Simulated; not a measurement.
# Phonon branches of WSeS

A single layer of WSeS with a hexagonal cell, 3.2 Å from its lowest to its highest nuclei, with a = 3.207 Å in the plane. The plot shows phonons computed with PBEsol by linear response on a 6 × 6 × 1 mesh of wavevectors (a plane-wave cutoff of 420 eV and 12 × 12 × 1 k-points). The density of states is smoothed a little.

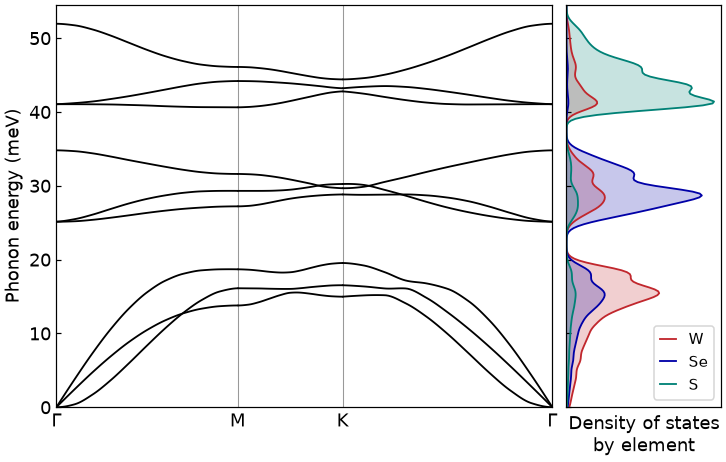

Nine branches are drawn, three for each of the three atoms of the primitive cell. On the lines shown the spectrum ends at 51.9 meV, at Γ. A gap from 34.8 to 40.6 meV parts the lower 6 branches from the upper 3. Half of the modes lie below 29.0 meV.

The run (DFPT phonons, PBEsol, WSeS, 3 atoms, k-mesh 12×12×1, cutoff 420 eV, q-mesh 6×6×1) took 7.7 min on 8 threads of Arm Neoverse V1, shared host.
